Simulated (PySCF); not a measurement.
```xyz
9

C    -1.5756    0.4851   -0.3943
C    -0.4284    0.2521    0.3075
C     0.7994   -0.3227   -0.1306
C     1.8898   -0.5007    0.7098
O     3.0181   -0.9539    0.5946
H    -1.6646    0.2274   -1.4560
H    -2.4489    0.9387    0.0832
H    -0.4272    0.5416    1.3693
H     0.8944   -0.6446   -1.1834
```

Geometry: PBE0-D3(BJ)/ma-def2-SVP.

Level of theory: DFT single point, gas phase, functional wB97X (PySCF 2.14.0, density-fitted response routines).

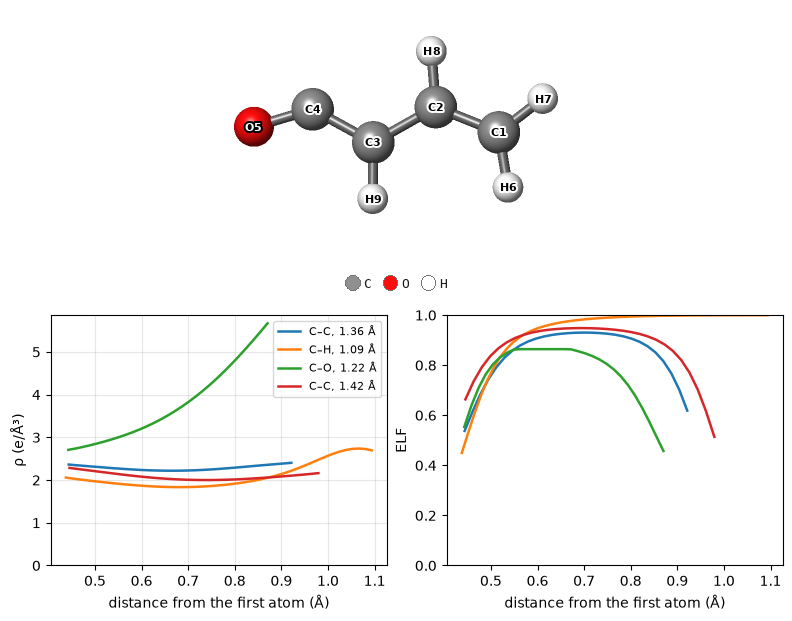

C4H4O (SMILES [CH2][CH-]C=C=O) (charge −1, doublet). Electron density and ELF along straight lines between neighbouring atoms. The curves leave out the atomic cores. The structure is drawn too.

Question: What can be read from the curves?

Answer: C–C (1.36 Å): the density is about 2.2 e/Å³ at the midpoint; the ELF peaks at about 0.95 between the atoms: localised, covalent bonding.
C–H (1.09 Å): the density is about 1.9 e/Å³ at the midpoint; the ELF climbs to about 1 towards the hydrogen, as it does in any bond to H; a covalent bond by its length.
C–O (1.22 Å): the density is about 3.3 e/Å³ at the midpoint; the ELF peaks at about 0.85 between the atoms: a short, multiple covalent bond.
C–C (1.42 Å): the density is about 2 e/Å³ at the midpoint; the ELF peaks at about 0.95 between the atoms, as expected for localised, covalent bonding.

Time and hardware: the PySCF run behind this (9 atoms in its input) took 38 s of wall time on one thread of Arm Neoverse N1, with a peak memory of 0.75 GiB. The host was shared with other jobs.
